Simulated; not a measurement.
**GaH2N: geometry relaxation (part 1 of 2)**

GaH2N (slab, 4 atoms in the cell), computed with DFT PBE+D3(BJ), scalar-relativistic, plane waves, PAW, no spin polarisation.

It belongs to a series of runs on one base structure; here: sheet relaxed with its cell in the plane. Figures and captions count atoms from 1; the log counts them from 0 in places.

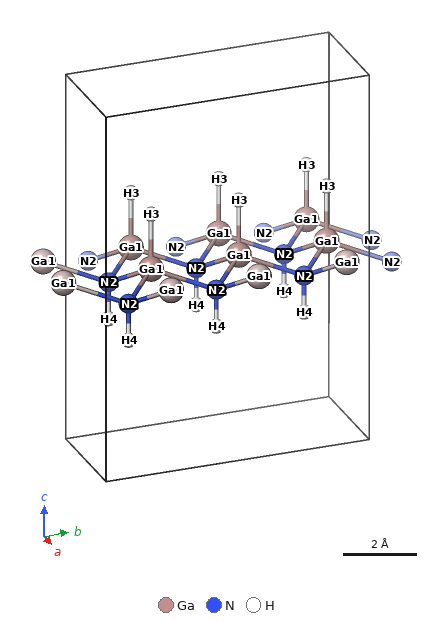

*The structure as given in the input (ball-and-stick view of the 2 × 3 repeat of the cell, with the vacuum cut short, seen slightly off an axis; neighbours outside the cell are drawn fainter; atoms are numbered from 1 in the order of the input). An atom can appear more than once, as a periodic image.*

## The input
```yaml
crystal:
  lattice:
    - [3.15169, 0.0, 0.0]
    - [-1.575845, 2.7294436, 0.0]
    - [0.0, 0.0, 23.1933334747]
  atoms:
    - { symbol: Ga, position: [0.33333333, 0.66666667, 0.5028743862] }
    - { symbol: "N", position: [0.66666667, 0.33333333, 0.4751365377] }
    - { symbol: H, position: [0.33333333, 0.66666667, 0.5688416238] }
    - { symbol: H, position: [0.66666667, 0.33333333, 0.4311583762] }
basis:
  ecutwfc: 600.0
  fft_grid_basis: typed
kpoints:
  mp_grid: { grid: [12, 12, 1] }
hamiltonian:
  xc: pbe
  dispersion: d3bj
  pseudopotentials: { kind: paw }
scf:
  occupations: { method: gaussian, width: 0.05 }
output:
  forces: true
  eigenvalues: true
  stress: true
efield:
  axis: 3
  dipole_correction: true
  ramp_width: 0.04
relax:
  adjacent_minimum: "off"
  f_tol: 0.02
  max_steps: 60
  cell: { fix: [c, alpha, beta], stress_tol: 0.05 }
```

Run on 4 threads of Intel Xeon (Granite Rapids), 160 GiB of memory available, shared host.

Command:
```bash
dft run input.yaml --threads 4 --pin off --max-ram 8847MiB --backend cpu --events-out ev --progress --plain --runs-dir out
```

## Log
```
Engine: dft, x86_64-unknown-linux-gnu
Pseudopotentials: kind: paw
Pseudopotential: Ga, paw, valence charge 13, recommended cutoff 420 eV (normal), Ga.paw
Pseudopotential: N, paw, valence charge 5, recommended cutoff 420 eV (normal), N.paw
Pseudopotential: H, paw, valence charge 1, recommended cutoff 420 eV (normal), H.paw
Functional definition: PBE
  parameter kappa = 0.804
  parameter beta = 0.06672455060314922
  exchange = pbe_x(kappa = kappa, mu = beta*pi^2/3)
  correlation = pbe_c(beta = beta)
Crystal: 4 atoms, lattice volume = 199.517 Å³
Basis set: ecut = 600 eV, 6693 PW (Γ), exchange–correlation on 54×54×384 points (8 copies of the dense FFT grid, shifted against one another)
Bands: 14, of which v1, the nominal top of the filled ones, is band 10 counted from 1 (9 counted from 0)
Symmetry: 6 space group operations
Space group: P3m1 (ITA 156), of the structure as read, at distance tolerance 5.8e-5 Å
k-points: 19 of 144 (time reversal used)
Non-local potential: Ga, projectors of the file, l = 0: 2, l = 1: 2, l = 2: 3, l = 3: 1
Non-local potential: N, projectors of the file, l = 0: 2, l = 1: 2, l = 2: 1
Non-local potential: H, projectors of the file, l = 0: 2, l = 1: 1
PAW form: soft (Blöchl's): semilocal exchange-correlation on the pseudo side does not see the compensation charge
PAW one-centre angular grid: Ga, 590 points (default); XC on 64 Gauss nodes
PAW one-centre angular grid: N, 110 points (default); XC on 64 Gauss nodes
PAW one-centre angular grid: H, 110 points (default); XC on 64 Gauss nodes
Initial density: superposition of atomic densities (neutral atoms: chi_scale 0, normalization atom), corrected by the library's trained network
Initial wavefunctions: pseudopotential atomic-orbital guess
Functional: x = pbe(κ = 0.804, μ = 0.2195149727645171), c = pbe(β = 0.06672455060314922)
SCF iter   1: F=—  HF=-4199.832622 eV  |F-HF|=—  |Δ(HF+E_count)|=         —  Δρ=1.48e-3  dr2=7.01e-3  ethr=1.77e-3  p=-0.153 e·Å  D=-1.38e-1 V/Å  ΔV_dip=3.21 eV  dr2_dipole=1.48e-3  V_vac-E_F(+/−)=6.23/3.02 eV  ⟨swp⟩=6.6  Hψ=1802  notcnv=0
efield: sawtooth ramp at fractional position 0.9800 (placed from the atoms, in the widest stretch of the axis that holds none; the zero of the levels goes with the place), width 0.0400; the density the first Hamiltonian is built on has a dipole p = -0.153 e·Å; the dipole correction subtracts the counter field D = -1.38e-1 V/Å, which shifts the + side's vacuum level by +3.21 eV against the − side's; the planar-averaged density in the ramp window peaks in size at 1.8e-6 e/Å³
preconditioner: auto → none  [insulator: Δε(μ)=3.068 eV  Ē_g=15.628 eV  σ=0.050 eV  W_gap=1.00  n_scr=12 (ndim 8)  ℏωp=11.8 eV  f_vac=0.765  D(μ)=0.00/eV (n_scr^D=0)  ε∞_Penn≈1.6]
SCF iter   2: F=—  HF=-4199.833729 eV  |F-HF|=—  |Δ(HF+E_count)|=   1.11e-3  Δρ=9.64e-4  dr2=3.14e-3  ethr=3.50e-5  p=-0.181 e·Å  D=-1.64e-1 V/Å  ΔV_dip=3.81 eV  dr2_dipole=3.41e-5  V_vac-E_F(+/−)=6.55/2.73 eV  ⟨swp⟩=2.2  Hψ=595  notcnv=0
SCF iter   3: F=—  HF=-4199.833841 eV  |F-HF|=—  |Δ(HF+E_count)|=   1.12e-4  Δρ=3.63e-4  dr2=1.10e-3  ethr=1.57e-5  p=-0.177 e·Å  D=-1.61e-1 V/Å  ΔV_dip=3.72 eV  dr2_dipole=3.21e-4  V_vac-E_F(+/−)=6.39/2.67 eV  ⟨swp⟩=2.6  Hψ=481  notcnv=0
SCF iter   4: F=—  HF=-4199.833662 eV  |F-HF|=—  |Δ(HF+E_count)|=   1.79e-4  Δρ=9.52e-5  dr2=1.55e-5  ethr=5.52e-6  p=-0.188 e·Å  D=-1.71e-1 V/Å  ΔV_dip=3.96 eV  dr2_dipole=1.85e-7  V_vac-E_F(+/−)=6.52/2.57 eV  ⟨swp⟩=2.2  Hψ=411  notcnv=0
SCF iter   5: F=—  HF=-4199.833700 eV  |F-HF|=—  |Δ(HF+E_count)|=   3.79e-5  Δρ=3.81e-5  dr2=1.71e-6  ethr=7.74e-8  p=-0.189 e·Å  D=-1.71e-1 V/Å  ΔV_dip=3.97 eV  dr2_dipole=6.60e-9  V_vac-E_F(+/−)=6.53/2.56 eV  ⟨swp⟩=2.0  Hψ=475  notcnv=0
SCF iter   6: F=—  HF=-4199.833704 eV  |F-HF|=—  |Δ(HF+E_count)|=   4.00e-6  Δρ=9.55e-6  dr2=1.24e-7  ethr=8.54e-9  p=-0.189 e·Å  D=-1.71e-1 V/Å  ΔV_dip=3.97 eV  dr2_dipole=3.17e-9  V_vac-E_F(+/−)=6.53/2.56 eV  ⟨swp⟩=2.0  Hψ=454  notcnv=0
iter 7 did not close the SCF: its close was put off until two iterations running show no level that it waits for move by more than its bar (scf_convergence_deferred on its scf_iter line)
SCF iter   7: F=-4199.833704 eV  HF=-4199.833704 eV  |F-HF|=2.00e-8  |Δ(HF+E_count)|=   2.58e-7  Δρ=3.80e-6  dr2=1.56e-8  ethr=5.00e-10  p=-0.189 e·Å  D=-1.71e-1 V/Å  ΔV_dip=3.97 eV  dr2_dipole=5.69e-11  V_vac-E_F(+/−)=6.53/2.56 eV  ⟨swp⟩=10.7  Hψ=1634  notcnv=0
iter 8 did not close the SCF: its close was put off until two iterations running show no level that it waits for move by more than its bar (scf_convergence_deferred on its scf_iter line)
SCF iter   8: F=-4199.833704 eV  HF=-4199.833704 eV  |F-HF|=6.66e-9  |Δ(HF+E_count)|=   2.66e-8  Δρ=2.12e-6  dr2=8.86e-9  ethr=7.78e-11  p=-0.189 e·Å  D=-1.71e-1 V/Å  ΔV_dip=3.97 eV  dr2_dipole=2.00e-10  V_vac-E_F(+/−)=6.53/2.56 eV  ⟨swp⟩=5.2  Hψ=1320  notcnv=0
iter 9 did not close the SCF: its close was put off until two iterations running show no level that it waits for move by more than its bar (scf_convergence_deferred on its scf_iter line)
SCF iter   9: F=-4199.833704 eV  HF=-4199.833704 eV  |F-HF|=2.58e-10  |Δ(HF+E_count)|=   1.86e-9  Δρ=2.53e-7  dr2=1.00e-10  ethr=4.43e-11  p=-0.189 e·Å  D=-1.71e-1 V/Å  ΔV_dip=3.97 eV  dr2_dipole=3.21e-12  V_vac-E_F(+/−)=6.53/2.56 eV  ⟨swp⟩=2.4  Hψ=871  notcnv=0
SCF iter  10: F=-4199.833704 eV  HF=-4199.833704 eV  |F-HF|=7.00e-11  |Δ(HF+E_count)|=  2.24e-10  Δρ=6.89e-8  dr2=5.76e-12  ethr=1.00e-12  p=-0.189 e·Å  D=-1.71e-1 V/Å  ΔV_dip=3.97 eV  dr2_dipole=2.08e-14  V_vac-E_F(+/−)=6.53/2.56 eV  ⟨swp⟩=1.0  Hψ=660  notcnv=0
SCF 1 converged in 10 iterations: F = -4199.833704 eV  dr2 = 5.76e-12
  greatest PAW one-centre occupation: 0.995 electrons in one spin orbital (limit 2), on the Ga atom at site 0 (counted from 0), in its partial waves of l = 2
relax step   1: F+E_penalty+E_count = -4199.83370407 eV  Δ(F+E_penalty+E_count) = +0.000e0 eV  max|allowed force component| = 1.196e0 eV/Å  Δτ_max = 0.0000 Å  P = +1.542 GPa  Ω = 199.517 Å³  fix = [c, alpha, beta]  reactions: c +1.408 GPa  (10 SCF iters, dr2 threshold 1.00e-7 eV, accepted)
Crystal: 4 atoms, lattice volume = 200.573 Å³
Initial density: handed on by an earlier stage of this run
Initial wavefunctions: those handed on with the density
iter 1 solved again at ethr=3.12e-4 eV; its pass at ethr=3.10e-3 eV (dr2=6.24e-2 eV) is discarded
SCF iter   1: F=—  HF=-4199.929550 eV  |F-HF|=—  |Δ(HF+E_count)|=         —  Δρ=4.91e-3  dr2=6.39e-2  ethr=3.12e-4  p=-0.190 e·Å  D=-1.71e-1 V/Å  ΔV_dip=3.97 eV  dr2_dipole=6.31e-3  V_vac-E_F(+/−)=6.41/2.44 eV  ⟨swp⟩=1.1  Hψ=1962  notcnv=0
efield: sawtooth ramp at fractional position 0.9800 (handed on by an earlier solve), width 0.0400; the density the first Hamiltonian is built on has a dipole p = -0.190 e·Å; the dipole correction subtracts the counter field D = -1.71e-1 V/Å, which shifts the + side's vacuum level by +3.97 eV against the − side's; the planar-averaged density in the ramp window peaks in size at 6.5e-7 e/Å³
preconditioner: auto → none  [insulator: Δε(μ)=2.751 eV  Ē_g=15.245 eV  σ=0.050 eV  W_gap=1.00  n_scr=12 (ndim 8)  ℏωp=11.7 eV  f_vac=0.763  D(μ)=0.00/eV (n_scr^D=0)  ε∞_Penn≈1.6]
SCF iter   2: F=—  HF=-4199.922579 eV  |F-HF|=—  |Δ(HF+E_count)|=   6.97e-3  Δρ=2.41e-3  dr2=3.41e-2  ethr=3.12e-4  p=-0.131 e·Å  D=-1.18e-1 V/Å  ΔV_dip=2.73 eV  dr2_dipole=6.34e-3  V_vac-E_F(+/−)=5.56/2.83 eV  ⟨swp⟩=4.7  Hψ=786  notcnv=0
SCF iter   3: F=—  HF=-4199.913012 eV  |F-HF|=—  |Δ(HF+E_count)|=   9.57e-3  Δρ=1.49e-3  dr2=1.68e-3  ethr=1.70e-4  p=-0.164 e·Å  D=-1.48e-1 V/Å  ΔV_dip=3.44 eV  dr2_dipole=1.39e-5  V_vac-E_F(+/−)=6.05/2.61 eV  ⟨swp⟩=2.9  Hψ=598  notcnv=0
SCF iter   4: F=—  HF=-4199.912971 eV  |F-HF|=—  |Δ(HF+E_count)|=   4.09e-5  Δρ=6.40e-4  dr2=5.33e-4  ethr=8.41e-6  p=-0.164 e·Å  D=-1.48e-1 V/Å  ΔV_dip=3.42 eV  dr2_dipole=3.34e-6  V_vac-E_F(+/−)=5.97/2.55 eV  ⟨swp⟩=2.0  Hψ=375  notcnv=0
SCF iter   5: F=—  HF=-4199.912885 eV  |F-HF|=—  |Δ(HF+E_count)|=   8.63e-5  Δρ=9.59e-5  dr2=8.33e-6  ethr=2.67e-6  p=-0.165 e·Å  D=-1.49e-1 V/Å  ΔV_dip=3.45 eV  dr2_dipole=5.29e-7  V_vac-E_F(+/−)=5.99/2.54 eV  ⟨swp⟩=2.0  Hψ=364  notcnv=0
SCF iter   6: F=—  HF=-4199.912923 eV  |F-HF|=—  |Δ(HF+E_count)|=   3.76e-5  Δρ=2.39e-5  dr2=7.85e-7  ethr=4.17e-8  p=-0.164 e·Å  D=-1.48e-1 V/Å  ΔV_dip=3.44 eV  dr2_dipole=1.25e-9  V_vac-E_F(+/−)=5.98/2.54 eV  ⟨swp⟩=2.2  Hψ=452  notcnv=0
SCF iter   7: F=-4199.912923 eV  HF=-4199.912923 eV  |F-HF|=4.51e-8  |Δ(HF+E_count)|=   1.77e-7  Δρ=7.44e-6  dr2=7.67e-8  ethr=2.00e-9  p=-0.164 e·Å  D=-1.48e-1 V/Å  ΔV_dip=3.44 eV  dr2_dipole=3.34e-9  V_vac-E_F(+/−)=5.98/2.54 eV  ⟨swp⟩=7.6  Hψ=1461  notcnv=0
SCF 2 converged in 7 iterations: F = -4199.912923 eV  dr2 = 7.67e-8
relax step   2: F+E_penalty+E_count = -4199.91292282 eV  Δ(F+E_penalty+E_count) = -7.922e-2 eV  max|allowed force component| = 2.989e-1 eV/Å  Δτ_max = 0.0518 Å  P = +0.590 GPa  Ω = 200.573 Å³  energy of the carried Pulay correction = -2.000e-5 eV  fix = [c, alpha, beta]  reactions: c +0.130 GPa  (7 SCF iters, dr2 threshold 4.00e-7 eV, accepted)
Crystal: 4 atoms, lattice volume = 204.574 Å³
Basis set: ecut = 600 eV, 6825 PW (Γ), exchange–correlation on 54×54×384 points (8 copies of the dense FFT grid, shifted against one another)
iter 1 solved again at ethr=3.06e-5 eV; its pass at ethr=3.10e-3 eV (dr2=6.11e-3 eV) is discarded
SCF iter   1: F=—  HF=-4199.927989 eV  |F-HF|=—  |Δ(HF+E_count)|=         —  Δρ=1.47e-3  dr2=6.03e-3  ethr=3.06e-5  p=-0.168 e·Å  D=-1.48e-1 V/Å  ΔV_dip=3.44 eV  dr2_dipole=1.25e-4  V_vac-E_F(+/−)=5.92/2.48 eV  ⟨swp⟩=1.6  Hψ=1920  notcnv=0
efield: sawtooth ramp at fractional position 0.9800 (handed on by an earlier solve), width 0.0400; the density the first Hamiltonian is built on has a dipole p = -0.168 e·Å; the dipole correction subtracts the counter field D = -1.48e-1 V/Å, which shifts the + side's vacuum level by +3.44 eV against the − side's; the planar-averaged density in the ramp window peaks in size at 6.8e-7 e/Å³
preconditioner: auto → none  [insulator: Δε(μ)=2.841 eV  Ē_g=15.292 eV  σ=0.050 eV  W_gap=1.00  n_scr=12 (ndim 8)  ℏωp=11.6 eV  f_vac=0.767  D(μ)=0.00/eV (n_scr^D=0)  ε∞_Penn≈1.6]
SCF iter   2: F=—  HF=-4199.926814 eV  |F-HF|=—  |Δ(HF+E_count)|=   1.18e-3  Δρ=9.22e-4  dr2=1.57e-3  ethr=3.01e-5  p=-0.159 e·Å  D=-1.41e-1 V/Å  ΔV_dip=3.27 eV  dr2_dipole=3.26e-5  V_vac-E_F(+/−)=5.91/2.64 eV  ⟨swp⟩=2.1  Hψ=533  notcnv=0
SCF iter   3: F=—  HF=-4199.926398 eV  |F-HF|=—  |Δ(HF+E_count)|=   4.16e-4  Δρ=2.33e-4  dr2=6.93e-5  ethr=7.84e-6  p=-0.162 e·Å  D=-1.43e-1 V/Å  ΔV_dip=3.33 eV  dr2_dipole=3.61e-9  V_vac-E_F(+/−)=5.92/2.60 eV  ⟨swp⟩=2.0  Hψ=375  notcnv=0
SCF iter   4: F=—  HF=-4199.926455 eV  |F-HF|=—  |Δ(HF+E_count)|=   5.70e-5  Δρ=4.52e-5  dr2=7.12e-6  ethr=3.46e-7  p=-0.163 e·Å  D=-1.44e-1 V/Å  ΔV_dip=3.33 eV  dr2_dipole=8.50e-7  V_vac-E_F(+/−)=5.94/2.60 eV  ⟨swp⟩=2.5  Hψ=417  notcnv=0
SCF iter   5: F=—  HF=-4199.926453 eV  |F-HF|=—  |Δ(HF+E_count)|=   1.67e-6  Δρ=2.11e-5  dr2=1.22e-6  ethr=3.56e-8  p=-0.162 e·Å  D=-1.43e-1 V/Å  ΔV_dip=3.32 eV  dr2_dipole=1.24e-7  V_vac-E_F(+/−)=5.93/2.61 eV  ⟨swp⟩=2.0  Hψ=437  notcnv=0
SCF iter   6: F=-4199.926453 eV  HF=-4199.926453 eV  |F-HF|=2.05e-9  |Δ(HF+E_count)|=   4.10e-8  Δρ=6.90e-6  dr2=6.43e-8  ethr=2.00e-9  p=-0.162 e·Å  D=-1.43e-1 V/Å  ΔV_dip=3.33 eV  dr2_dipole=1.81e-9  V_vac-E_F(+/−)=5.93/2.60 eV  ⟨swp⟩=7.3  Hψ=1370  notcnv=0
SCF 3 converged in 6 iterations: F = -4199.926453 eV  dr2 = 6.43e-8
relax step   3: F+E_penalty+E_count = -4199.92645335 eV  Δ(F+E_penalty+E_count) = -1.353e-2 eV  max|allowed force component| = 3.161e-2 eV/Å  Δτ_max = 0.0032 Å  P = +0.155 GPa  Ω = 204.574 Å³  energy of the carried Pulay correction = -9.482e-5 eV  fix = [c, alpha, beta]  reactions: c -0.005 GPa  (6 SCF iters, dr2 threshold 4.00e-7 eV, accepted)
Crystal: 4 atoms, lattice volume = 206.505 Å³
Basis set: ecut = 600 eV, 6897 PW (Γ), exchange–correlation on 54×54×384 points (8 copies of the dense FFT grid, shifted against one another)
iter 1 solved again at ethr=5.34e-6 eV; its pass at ethr=3.10e-3 eV (dr2=1.07e-3 eV) is discarded
```
